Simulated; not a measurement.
## Electronic structure of ZnO (slab) in real space

Input

```
crystal:
  lattice:
    - [4.094, 0.0, 0.0]
    - [0.0, 4.094, 0.0]
    - [0.0, 0.0, 30.0]
  atoms:
    - { symbol: Zn, position: [0.0, 0.0, 0.5] }
    - { symbol: Zn, position: [0.5, 0.5, 0.5] }
    - { symbol: O, position: [0.0, 0.5, 0.5166666667] }
    - { symbol: O, position: [0.5, 0.0, 0.4833333333] }
  periodic: [true, true, false]
basis:
  ecutwfc: 420
kpoints:
  mp_grid: { grid: [8, 8, 1] }
hamiltonian:
  xc: pbe
  pseudopotentials: { kind: paw, paw: { folder: soft_1 } }
  dispersion: d3bj
scf:
  occupations: { method: gaussian, width: 0.02 }
output:
  forces: true
  stress: true
  eigenvalues: true
  write_density: true
  write_potential: true
  elf: true
  volumetric_format: npy
```

Run with:

```sh
dft run input.yaml --threads 1 --pin off --max-ram 3072MiB --backend cpu --events-out ev --progress --plain --runs-dir out
```

A point of a scan over the structure, not its minimum; not relaxed (largest force 0.6 eV/Å); PAW files of the earlier set (soft_1).

All numbers below come from DFT PBE+D3(BJ), scalar-relativistic, plane waves, PAW.

The density is the valence pseudo-density of a PAW calculation; it isn't the true density close to the nuclei.

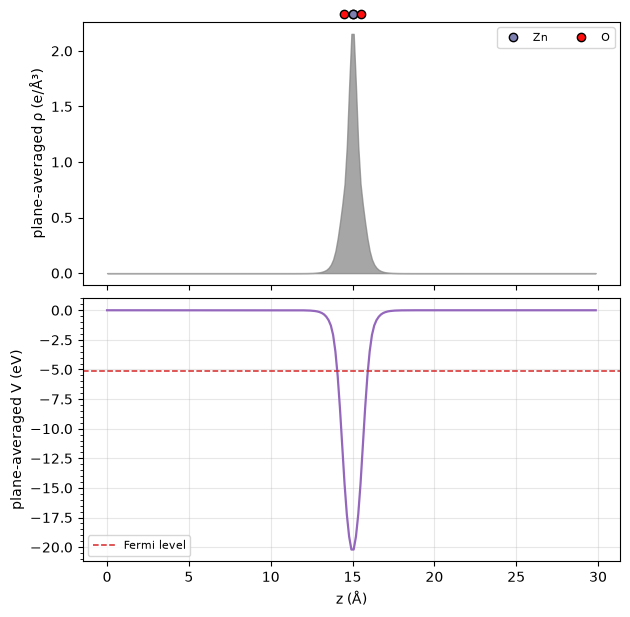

Figure 1. Plane average of the electrostatic potential (local pseudopotential plus Hartree) felt by an electron and of the valence charge density (pseudo) across the slab. Circles mark the heights of the atoms.

> How far above the Fermi level of the calculation is the vacuum level?

5.2 eV. The slab has a gap, so the Fermi level lies inside it and this isn't a work function in the metallic sense.

> What are the slab's thickness and the vacuum gap?

The outermost nuclei are 1.0 Å apart, in 3 atomic planes; the vacuum between periodic images is 29.0 Å wide.

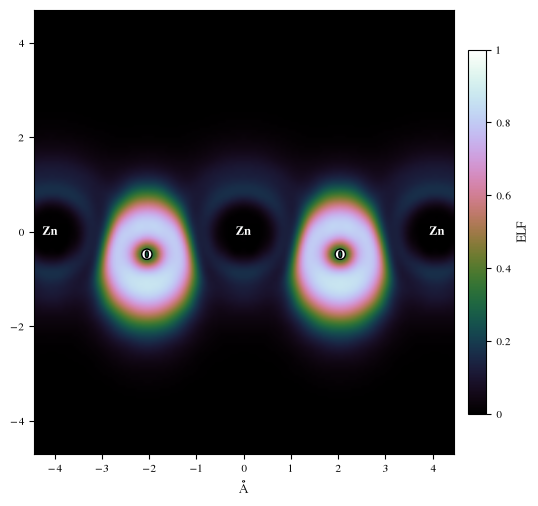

Figure 2. ELF on the (100) plane of the calculation cell, a cut from vacuum to vacuum.

> Read the bonding off the picture.

Atoms in the plane: Zn and O. Zn–O (2.11 Å): the ELF peaks at about 0.80 in the valence shell of O, 0.6 Å from its nucleus, and is about 0.20 at the midpoint: no localised pair shows between them.

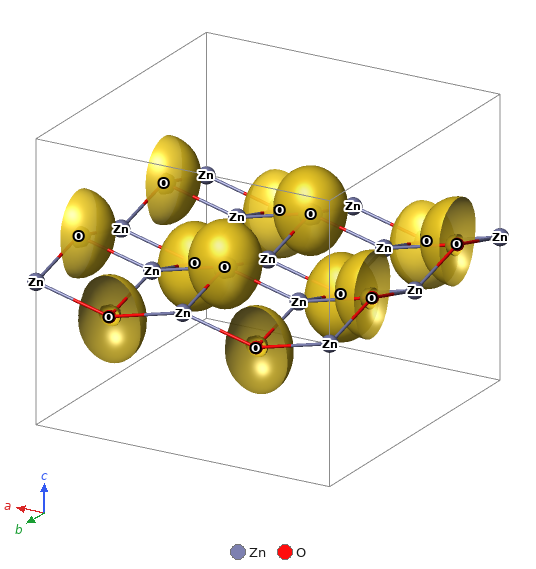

Figure 3. Isosurface of the ELF at 0.6 (yellow), seen at an oblique angle. Core shells and regions of very low density are left out. Sticks mark near contacts.

> Where are the electrons localised?

The surface consists of two regions wrapped around O (the valence shell of each), counted in one cell of 4 atoms. Counts are for one cell; the picture repeats the cell along the surface.

The PBE+D3(BJ) single point behind this (4 atoms in its input) took 9.2 s of wall time on one thread of Intel Xeon 6975P-C (Granite Rapids), with a peak memory of 0.66 GiB. The host was shared, and the program was a development build.
